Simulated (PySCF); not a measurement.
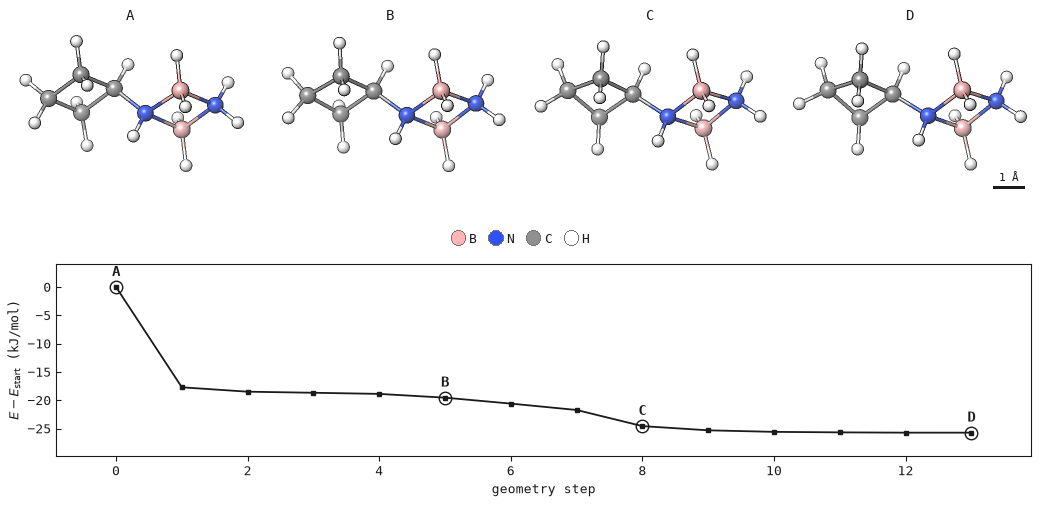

Frames of a relaxation of C₄H₁₄B₂N₂, marked on the history of the run. Style: ball-and-stick. Shown from a free direction.

The start comes from GFN2-xTB. Its atoms were then displaced at random by about 0.01 Å.

All numbers below come from PBE0-D3(BJ)/def2-SVP geometry optimisation, gas phase in PySCF 2.14.0, density-fitted response routines. 

Q: Describe the path.

A: An H atom moves most after the best rigid fit: 0.92 Å. Largest moves by element: H 0.92 Å, C 0.34 Å, N 0.16 Å, B 0.08 Å. Near-neighbour distances that change, for instance: B–H 1.160 → 1.219 Å, C–H 1.055 → 1.100 Å, B–N 1.629 → 1.599 Å, C–N 1.423 → 1.452 Å. Among the angles between lasting bonds that change: N–C–C 113.9° → 119.2°, C–C–H 114.4° → 119.3°, C–C–H 115.2° → 110.6°. Among other motions, torsion angles change about C–C by about 30°, C–C by about 25°, C–C by about 25°. The energy falls by 25.7 kJ/mol in 13 geometry steps. From step 0 to 5: an H atom moves most (0.29 Å), energy −19.5 kJ/mol. From step 5 to 8: an H atom moves most (0.50 Å), energy −5.02 kJ/mol. From step 8 to 13: an H atom moves most (0.15 Å), energy −1.16 kJ/mol.

```tsv
step	E − E(0), kJ/mol
0	0.00
1	-17.71
2	-18.49
3	-18.67
4	-18.87
5	-19.54
6	-20.59
7	-21.72
8	-24.57
9	-25.31
10	-25.58
11	-25.67
12	-25.72
13	-25.72
```

Timing: the PBE0-D3(BJ)/def2-SVP geometry optimisation behind this (22 atoms in its input) needed 3.9 min of wall time on one thread of Arm Neoverse V1, with a peak memory of 0.94 GiB. The host was shared with other jobs, which can slow a run.
